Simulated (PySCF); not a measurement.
## Electronic structure of C3H7F (SMILES CCCF) in real space

```xyz
11

C     1.1909    0.4902   -0.0499
C     0.1180   -0.5741   -0.2108
C    -1.2662   -0.0773    0.1340
F    -1.3090    0.3523    1.4405
H     1.0112    1.3448   -0.7225
H     1.1998    0.8739    0.9811
H     2.1915    0.0915   -0.2739
H     0.0935   -0.9516   -1.2477
H     0.3459   -1.4432    0.4295
H    -1.5523    0.7721   -0.5135
H    -2.0179   -0.8760    0.0073
```

Geometry: PBE0-D3(BJ)/def2-SVP.

Computed with wB97X-D/pcSseg-1, SCF density, in a chloroform solvent model, non-relativistic (PySCF 2.14.0).

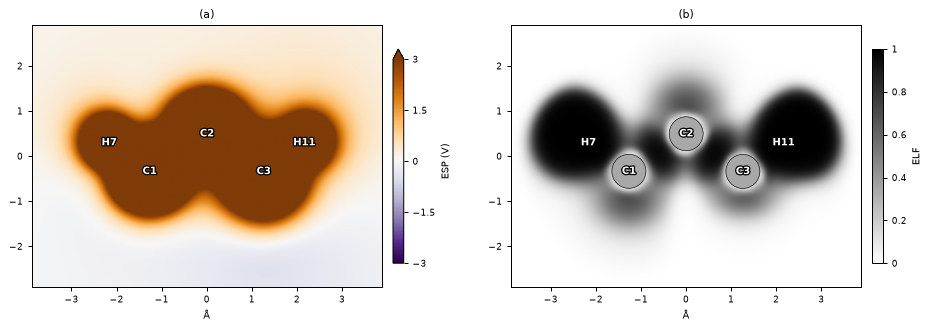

Figure 1. (a) molecular electrostatic potential; (b) ELF on the plane of atoms C2, C1 and H7. Grey discs cover the atomic cores in the ELF map.

What do the fields say about this system?

Answer. The section cuts through C and H sites. C–C (1.51 Å): the ELF peaks at about 0.95 between the atoms: a covalent bond. C–H (1.10 Å): the ELF climbs to about 1 towards the hydrogen, as it does in any bond to H: an ordinary covalent bond to hydrogen. In this plane, outside the dense part of the molecule, the potential is most negative (−0.4 V) near F4, which lies off the plane.

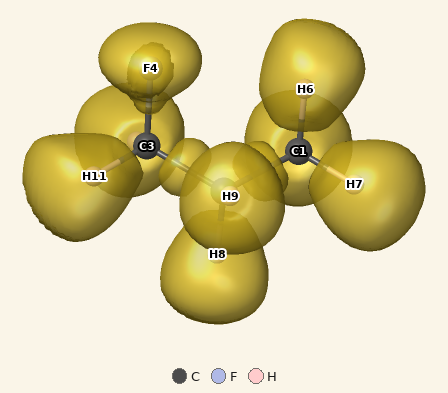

Figure 2. Isosurface of the ELF at 0.75 (yellow), seen at a tilt. Only the valence region is drawn (cores and ρ < 0.01 e/Å³ removed).

Identify the bonds, lone pairs and shells in this picture.

Answer. At this value the surface marks out two regions between bonded C–C atoms (shared pairs), seven regions around hydrogen nuclei and one region on F in which the atom's valence shell and bonds are merged.


C–F (1.38 Å): the ELF peaks at about 0.85 between the atoms; a shared but strongly polarised pair.

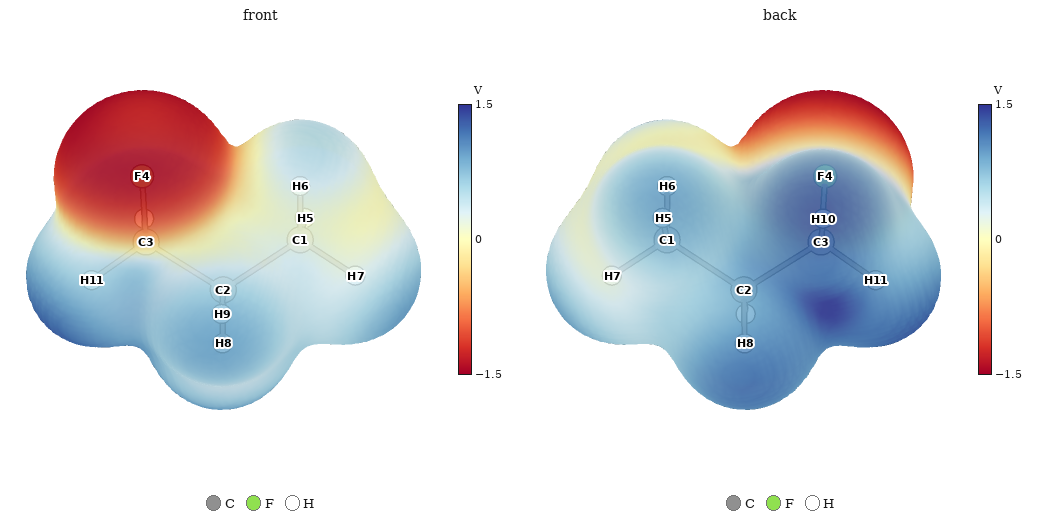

Figure 3. The electrostatic potential painted on the density surface at 0.004 e/bohr³, seen from the front and from behind; red is negative and blue positive.

Describe the electrostatic potential map.

Answer. The most negative region (about −1.4 V) lies over F4, the most positive (about +1.5 V) over C3.

How polar is the molecule by this calculation?

Answer. Its dipole moment is 2.15 D.

The wB97X-D/pcSseg-1 NMR shielding run behind this (11 atoms in its input) took 11 s of wall time on one thread of Arm Neoverse V1, with a peak memory of 0.52 GiB. The host was shared with other jobs.
